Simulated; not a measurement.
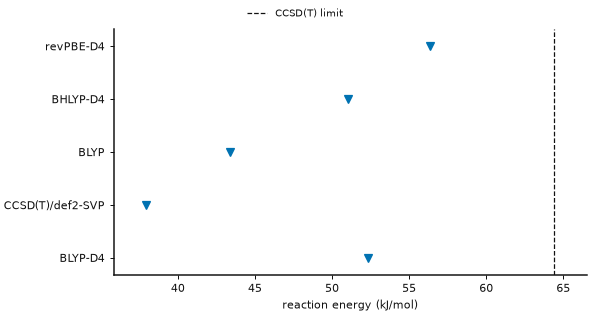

Electronic reaction energy of CH₃BClFO (OBC(F)Cl) + HF (F) → CHClF₂ (FC(F)Cl) + BH₃O (BO) (SMILES in brackets) at several levels (functionals in def2-TZVPP unless a basis is named), isolated molecules at PBE0-D4 triple-zeta geometries, minima by their frequencies, no zero-point or thermal terms. The line is frozen-core CCSD(T) at the basis limit (MP2 extrapolated from triple and quadruple zeta, plus CCSD(T) less MP2 in a smaller set). No dispersion term is added to BLYP. The distance of CCSD(T)/def2-SVP to the limit includes basis error. The limit lies 7.0 kJ/mol from CCSD(T)/def2-TZVPP, so the line itself is uncertain by a part of that.

> Which level comes closest to the line (CCSD(T) limit), and which misses most?

Closest revPBE-D4 (56.4 kJ/mol), against 64.4 kJ/mol; farthest CCSD(T)/def2-SVP (37.9 kJ/mol).

> What range do the values span, the line included?

From 37.9 kJ/mol (CCSD(T)/def2-SVP) to 64.4 kJ/mol (CCSD(T) limit).

Caveats: one conformer of each flexible molecule.
